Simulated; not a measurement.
**Single-point calculation of SnSi$_{2}$N$_{2}$H$_{8}$**

System: SnSi$_{2}$N$_{2}$H$_{8}$.
Method: RKS wB97X-D/def2-SVP.

The geometry comes from this level: PBE0-D4/def2-TZVP.

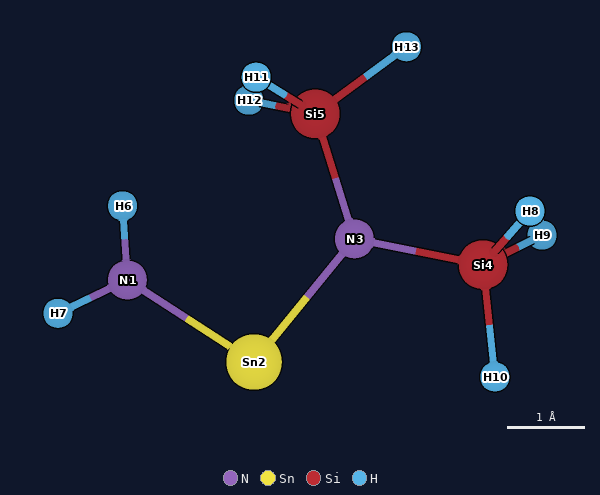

**Figure 1.** The input geometry (ball-and-stick view, seen on its broad side; atoms are numbered from 1 in the order of the input). Sticks mark near contacts. Bond lengths as drawn: H–N 1.01 Å, H–Si 1.49 Å, N–Si 1.73 Å and N–Sn 2.01 to 2.08 Å.

### Outcome

| quantity | value |
| --- | --- |
| outcome | refused by the program |
| hardware | 4 threads of Intel Xeon, 31 GiB of memory available, shared host |

### Diagnosis

The input was spoiled on purpose: method. The program refused the input: “YAML parse error: error: line 19 column 19: hamiltonian.xc: no functional is named "wB97X-D" …”

### The input
```yaml
crystal:
  periodic: [false, false, false]
  atoms:
    - {symbol: N, position_ang: [-1.022285, 1.889567, -1.616153]}
    - {symbol: Sn, position_ang: [0.332152, 2.071376, -0.135408]}
    - {symbol: N, position_ang: [0.338490, 0.054693, 0.381344]}
    - {symbol: Si, position_ang: [1.289285, -0.413011, 1.743854]}
    - {symbol: Si, position_ang: [-0.507359, -1.161413, -0.503933]}
    - {symbol: H, position_ang: [-1.557768, 1.073513, -1.872454]}
    - {symbol: H, position_ang: [-1.300082, 2.687015, -2.167361]}
    - {symbol: H, position_ang: [2.343787, -1.403737, 1.388279]}
    - {symbol: H, position_ang: [0.466713, -1.010090, 2.832750]}
    - {symbol: H, position_ang: [1.955336, 0.810296, 2.278403]}
    - {symbol: H, position_ang: [0.032540, -1.331456, -1.881534]}
    - {symbol: H, position_ang: [-1.956367, -0.836252, -0.641402]}
    - {symbol: H, position_ang: [-0.393943, -2.465401, 0.208316]}
basis:
  gaussian: {orbitals: def2-SVP}
hamiltonian: {xc: {name: wB97X-D}}
scf: {lower_state_search: off}
output: {forces: true}
```

Launch command:
```bash
dft run in.yaml --threads 4 --pin off --events-out ev --progress --plain --max-ram 11315MiB
```

### The program's output
```
Error: YAML parse error: error: line 19 column 19: hamiltonian.xc: no functional is named "wB97X-D"; the names, which are not case-sensitive, are SVWN5, SPW92, PBE, PBE0, PBEsol, revPBE, revPBE0, RPBE, rPW86-PBE, HSE06, wPBEh, LC-wPBE, HISS, HF, BLYP, B3LYP, B3LYP5, BHLYP, CAM-B3LYP, r2SCAN, r2SCANh, r2SCAN0, r2SCAN50, B97, wB97, wB97X, wB97X-V, B97M-V, wB97M-V, B2PLYP, B2GP-PLYP, PBE0-DH, PBE-QIDH
  --> <input>:19:19
   |
17 | basis:
18 |   gaussian: {orbitals: def2-SVP}
19 | hamiltonian: {xc: {name: wB97X-D}}
   |                   ^ hamiltonian.xc: no functional is named "wB97X-D"; the names, which are not case-sensitive, are SVWN5, SPW92, PBE, PBE0, PBEsol, revPBE, revPBE0, RPBE, rPW86-PBE, HSE06, wPBEh, LC-wPBE, HISS, HF, BLYP, B3LYP, B3LYP5, BHLYP, CAM-B3LYP, r2SCAN, r2SCANh, r2SCAN0, r2SCAN50, B97, wB97, wB97X, wB97X-V, B97M-V, wB97M-V, B2PLYP, B2GP-PLYP, PBE0-DH, PBE-QIDH
20 | scf: {lower_state_search: off}
21 | output: {forces: true}
   |
```

Time and hardware: the run behind this (13 atoms in its input) lasted 0.05 s of wall time on 4 threads of Intel Xeon 6975P-C. The machine was shared, and the program was a development build.
